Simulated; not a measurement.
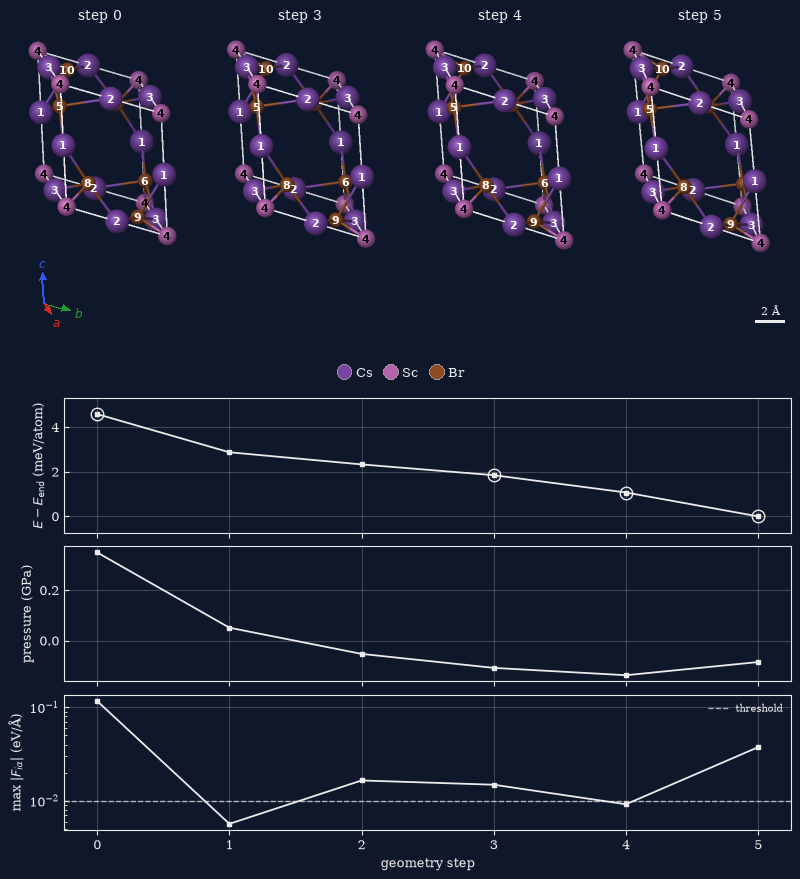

Frames of a relaxation of crystalline Cs3ScBr6 (built on the K3RuF6-2 type type), marked on the history of the run. Style: ball-and-stick. Shown: the cell of the calculation, slightly off an axis.

The calculation used DFT, r2SCAN+rVV10, plane waves, PAW. (plane-wave cutoff 500 eV; k-point mesh 4 × 4 × 4; occupations fermi dirac; smearing width 0.03 eV; no spin polarisation; cell and atoms relaxed; force threshold 0.01 eV/Å; at most 120 steps)

Describe the path.

Answer. The run was cut off at its time limit before the relaxation converged, so the last structure is only a point on the way. Over 5 geometry steps the energy falls by 4.6 meV per atom. Largest force component: 0.12 eV/Å at the start, 0.037 eV/Å at the end. Pressure: 0.35 GPa at the start and −0.08 GPa at the end. The largest moves relative to the cell, 0.20 Å, are those of Br atoms. Cs and Sc stay in place. The drawn cell changes as follows: a 8.787 → 8.859 Å (+0.8 %), b 8.787 → 8.857 Å (+0.8 %), c 8.780 → 8.864 Å (+1.0 %), α 106.2° → 109.0°, β 106.2° → 109.0°, γ 106.3° → 108.9°; the volume changes by −5.4 %. Some distances before and after: Br–Cs 3.519 → 3.615 Å, Br–Cs 3.680 → 3.615 Å, Br–Sc 2.655 → 2.672 Å. Among the angles between lasting bonds that change: Cs–Br–Cs 171.5° → 176.4°, Cs–Br–Cs 171.6° → 176.4°, Cs–Br–Cs 94.1° → 90.9°. Within 0.06 Å the space group is R-3m at the start and R-3m at the end; at a tighter tolerance small leftover displacements or strains of the cell lower it. The run took 7.6 min on 4 threads of Intel(R) Xeon(R) Processor @ 2.50GHz (Skylake/Cascade Lake), with other jobs on the host, peak memory 3.3 GiB. From step 0 to 3: Br atoms move most (0.07 Å), volume +0.5 %, energy −2.7 meV per atom. From step 3 to 4: Br atoms move most (0.05 Å), volume −1.8 %, energy −0.8 meV per atom. From step 4 to 5: Br atoms move most (0.09 Å), volume −4.2 %, energy −1.1 meV per atom.

```
step  E − E(0), meV/atom  largest force component, eV/Å  pressure, GPa  volume, Å³/atom
   0                0.00                         0.1165           0.35           57.617
   1               -1.71                         0.0057           0.05           57.909
   2               -2.26                         0.0165          -0.05           58.114
   3               -2.74                         0.0149          -0.11           57.904
   4               -3.52                         0.0092          -0.14           56.852
   5               -4.59                         0.0375          -0.08           54.493
```
